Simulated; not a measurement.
# Work function of La/Hf(0001)

A slab of La/Hf(0001) between vacuum on both sides (PBE, 6 × 6 k-points in the plane). The curve is the electrostatic potential energy of an electron, averaged over planes parallel to the surface; zero is the Fermi level.

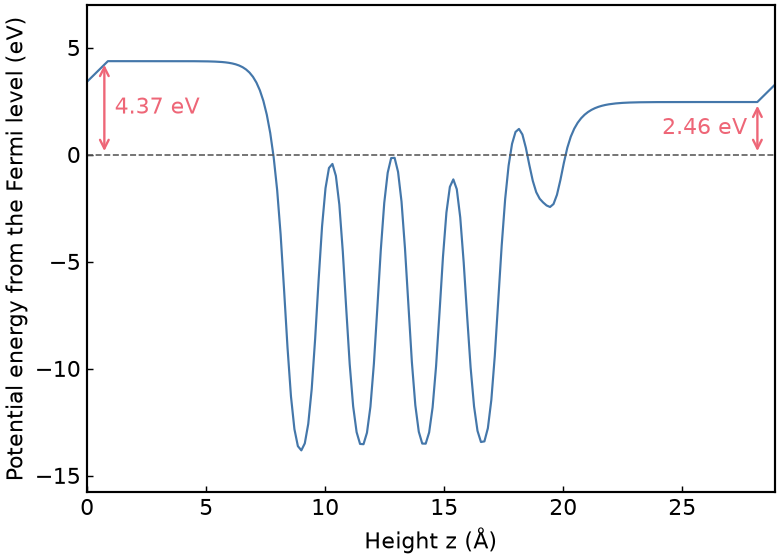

Away from the slab the potential is flat, and its height above the Fermi level is the work function: 2.46 eV on the upper face and 4.37 eV on the lower one. The difference of 1.91 eV is the step that the slab's dipole makes between its two sides. The kink at the cell's edge is the counter-step of the dipole correction. There is one La atom to 35.5 Å² of surface. La sits on the upper face alone, in fcc hollows; whether it would rather sit elsewhere isn't told here. The lower face is bare. Near the atoms the curve depends on how their cores are smoothed; only its flat parts count here. With so few layers the work function can still change by about a tenth of an eV as the slab grows.

Values given without a source come from calculations.

Measured cost: 11 min on 4 threads of Arm Neoverse V1, shared host (relaxation of atoms and DOS, PBE, LaHf16, 17 atoms, k-mesh 6×6×1, cutoff 420 eV).
